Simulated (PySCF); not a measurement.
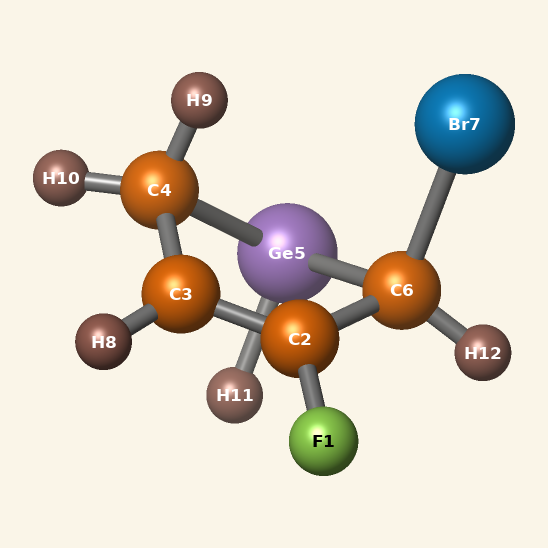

State: neutral, doublet. Computed geometry: GFN2-xTB optimisation. No frequency run is at hand to confirm it as a minimum. Properties computed with UKS B3LYP, def2-TZVP-core on Br Ge, pcH-1 on C F H, non-relativistic (PySCF 2.14.0).

Give the isotropic hyperfine couplings (Fermi-contact term alone) of F1, C2, C3, C4, C6, H8, H9, H10, H11, H12.

```json
{"atom": "F1", "isotope": "19F", "a_iso (MHz)": "32.2"}
{"atom": "C2", "isotope": "13C", "a_iso (MHz)": "36.2"}
{"atom": "C3", "isotope": "13C", "a_iso (MHz)": "17.7"}
{"atom": "C4", "isotope": "13C", "a_iso (MHz)": "31.1"}
{"atom": "C6", "isotope": "13C", "a_iso (MHz)": "51.1"}
{"atom": "H8", "isotope": "1H", "a_iso (MHz)": "10.0"}
{"atom": "H9", "isotope": "1H", "a_iso (MHz)": "4.7"}
{"atom": "H10", "isotope": "1H", "a_iso (MHz)": "−10.3"}
{"atom": "H11", "isotope": "1H", "a_iso (MHz)": "128.3"}
{"atom": "H12", "isotope": "1H", "a_iso (MHz)": "−6.1"}
```

The geometry is semi-empirical. Around Br, Ge such bond lengths and angles can be off by a tenth of an ångström or more and by several degrees, and values that hang on the shape move with them.

Time and hardware: the PySCF run behind this (12 atoms in its input) needed 11 min on one thread of Intel Xeon at 2.5 GHz, with a peak memory of 1.5 GiB. The host was shared with other jobs, which can slow a run.
